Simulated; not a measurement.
# NaFeSi₂O₆ glass: a cell of the computed structure

A NaFeSi₂O₆ glass at 2.76 g/cm³. The cell comes from a melt at 4500 K, run with the pair potential of Pedone and co-workers (2006) and cooled to 300 K at 10 K/ps. After that the atoms were relaxed with PBE in the fixed cell. The density is an input, not a result. The frame is the periodic cell; solids at its faces reach over the edge.

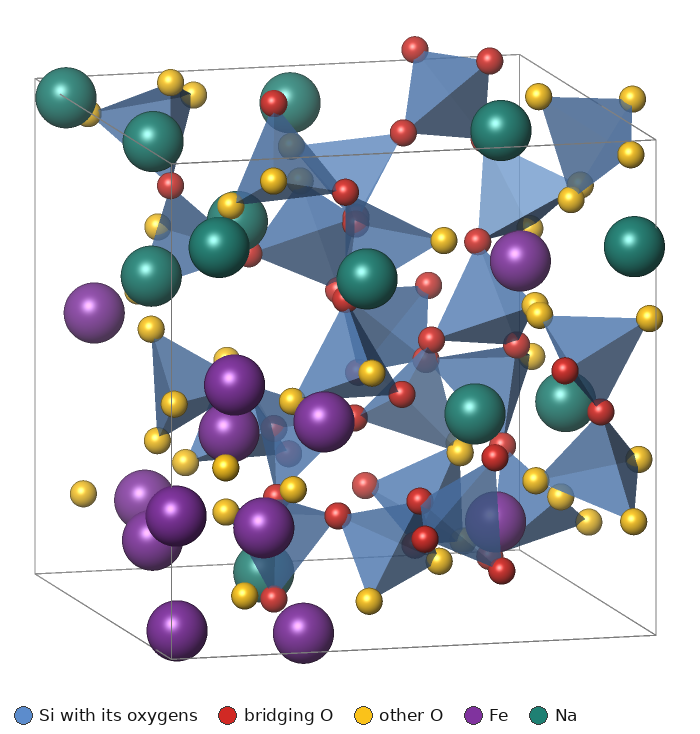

Each solid has a Si atom inside and that atom's oxygens at its corners. 29 of the 72 oxygens (red) bridge: they belong to two or more such atoms. The other 43 (yellow) don't. Neighbouring polyhedra share one corner each, never an edge.

Measured cost: 11 min on 4 threads of Intel Xeon 6975P-C (Granite Rapids), shared host (relaxation of atoms, PBE, spin-polarised, NaFeSi2O6, 120 atoms, k-mesh 1×1×1, cutoff 420 eV).
